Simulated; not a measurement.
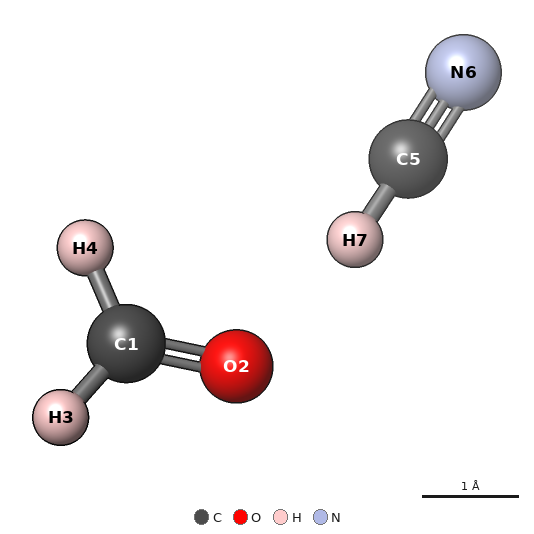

(Drawn from a calculation with the program.)

Orthographic view. Atoms fade into the background with distance from the viewer. Geometry: a pair of rigid molecules at a changed separation.

List all interatomic distances (Å) as a matrix.

| atom | C1 | O2 | H3 | H4 | C5 | N6 | H7 |
| --- | --- | --- | --- | --- | --- | --- | --- |
| C1 | 0.00 |  |  |  |  |  |  |
| O2 | 1.20 | 0.00 |  |  |  |  |  |
| H3 | 1.11 | 2.01 | 0.00 |  |  |  |  |
| H4 | 1.11 | 2.02 | 1.88 | 0.00 |  |  |  |
| C5 | 3.75 | 3.01 | 4.83 | 3.68 | 0.00 |  |  |
| N6 | 4.83 | 4.15 | 5.92 | 4.62 | 1.15 | 0.00 |  |
| H7 | 2.78 | 1.94 | 3.83 | 2.92 | 1.08 | 2.23 | 0.00 |

Cost: the PBE-D4/def2-TZVPPD run behind this (7 atoms in its input) needed 1.7 s of wall time on 2 threads (processor not recorded). The program was a development build.
